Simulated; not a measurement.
**Run report: CH4FSi, single-point calculation**

System: CH4FSi, multiplicity 2.
Method: CCSD(T)/def2-SVP, UHF.

The geometry was optimised with PBE0/def2-SVP.

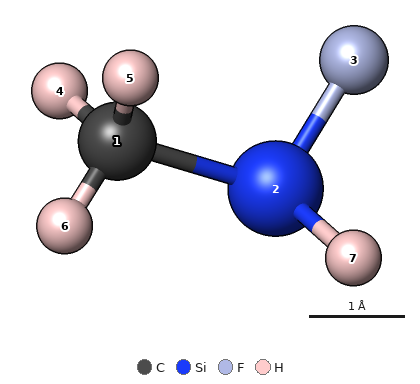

**Figure 1.** The structure as given in the input (ball-and-stick view, seen at a tilt; atoms are numbered from 1 in the order of the input). Bond lengths as drawn: C–H 1.10 Å, C–Si 1.87 Å, F–Si 1.64 Å and H–Si 1.50 Å.

### The input
```yaml
crystal:
  periodic: [false, false, false]
  atoms:
    - {symbol: C, position_ang: [-0.390411, 0.881865, -0.184066]}
    - {symbol: Si, position_ang: [0.335732, -0.811692, 0.146282]}
    - {symbol: F, position_ang: [1.960933, -0.670960, 0.258353]}
    - {symbol: H, position_ang: [-0.043274, 1.290807, -1.144618]}
    - {symbol: H, position_ang: [-0.095287, 1.580059, 0.617110]}
    - {symbol: H, position_ang: [-1.489824, 0.824183, -0.208300]}
    - {symbol: H, position_ang: [-0.150370, -1.367364, 1.453339]}
basis:
  gaussian: {orbitals: def2-SVP}
magnetization: {spin_polarized: true, initial_magnetization: 1}
correlation: {method: ccsd_t, frozen_orbitals: {C: 1, F: 1, H: 0, Si: 5}}
scf: {omitted_lower_state_checks: [cluster_reference, increment]}
```

Run on 1 thread of Arm Neoverse V1, 24 GiB of memory available, shared host.

Command:
```bash
dft run run.yaml --threads 1 --pin off --max-ram 3480MiB --events-out events.jsonl --progress --plain --runs-dir runs
```

### What the program printed
```
Functional definition: HF
  name "HF"
  exchange = exact_x
  correlation = 0
these checks for a lower state are left out or cut short: cluster_reference, increment
650 factors; integrals over basis functions are off by at most 1.2e-3 eV
mean field evaluation 1: about -11654.6785 eV, gradient 2.1e1 eV
mean field evaluation 2: about -11654.6937 eV, gradient 2.1e1 eV
mean field evaluation 4: about -11656.9705 eV, gradient 2.3e0 eV
mean field evaluation 8: about -11657.0264 eV, gradient 2.8e-1 eV
mean field -11657.02793626 eV, -428.3878752402 hartree, gradient 2.0e-6 eV, S^2 0.752374; 0 other end points of the search recorded, 0 dependent functions left out
7 core orbitals not correlated: weight in the atoms' cores, before any rotation towards them, 1.000 or more for the frozen orbitals, at most 0.000 for the correlated occupied ones
reference -11657.02793626 eV, -428.3878752402 hartree; 10, 9 occupied and 49, 50 virtual orbitals, 650 factors
second order -11.22667660 eV of doubles, -0.00000000 eV of singles
cycle   1  -11.72041407 eV  change   -4.9e-1 eV  update   7.8e-2
cycle   2  -12.00662177 eV  change   -2.9e-1 eV  update   2.4e-2
cycle   3  -12.08964031 eV  change   -8.3e-2 eV  update   1.3e-2
cycle   4  -12.08957589 eV  change    6.4e-5 eV  update   3.6e-3
cycle   5  -12.08826331 eV  change    1.3e-3 eV  update   1.6e-3
cycle   6  -12.08830402 eV  change   -4.1e-5 eV  update   5.8e-4
cycle   7  -12.08832144 eV  change   -1.7e-5 eV  update   2.2e-4
cycle   8  -12.08833607 eV  change   -1.5e-5 eV  update   6.6e-5
cycle   9  -12.08835355 eV  change   -1.7e-5 eV  update   2.4e-5
perturbative correction -0.25218452 eV, -0.0092676101 hartree
Total energy: -11669.36847433 eV, -428.8413816496 hartree
Checks for a lower state left out: cluster_reference, increment
```

### Summary

```csv
quantity,value
outcome,converged
total energy,−428.841382 hartree
SCF energy,−428.387875 hartree
MP2 energy,−428.800448 hartree
CCSD energy,−428.832114 hartree
correlation energy,−0.453506 hartree
(T) correction,−0.009268 hartree
basis functions,66
T1 diagnostic,0.012
⟨S²⟩,0.752
SCF solution under orbital rotations,stable
wall time,6 s
peak memory,0.26 GiB
```
